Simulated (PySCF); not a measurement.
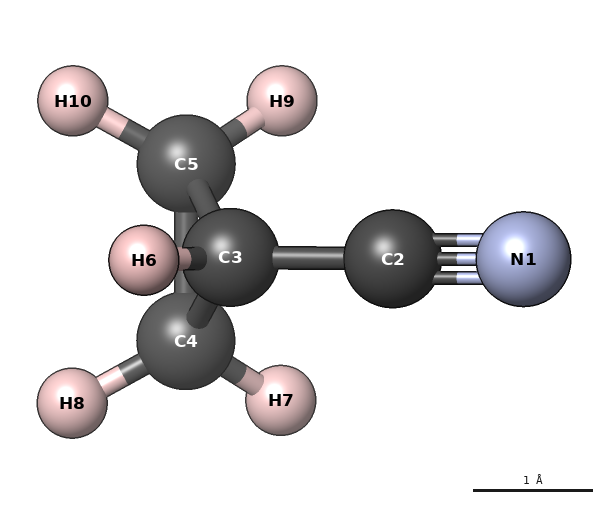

Atoms carry their numbers in the input. The computed structure is the end point of a PBE0-D3(BJ)/def2-SVP optimisation. No frequency run is at hand to confirm it as a minimum.

### Describe the coordination of atom 2.

C2 has 2 neighbours (N1 at 1.16, C3 at 1.44 Å); the arrangement is linear.

### What is the dihedral angle C2–C3–C5–C4?

109° in size, that is anticlinal.

Time and hardware: the PBE0-D3(BJ)/def2-SVP geometry optimisation behind this (10 atoms in its input) took 12 s (wall time) on one thread (processor not recorded).
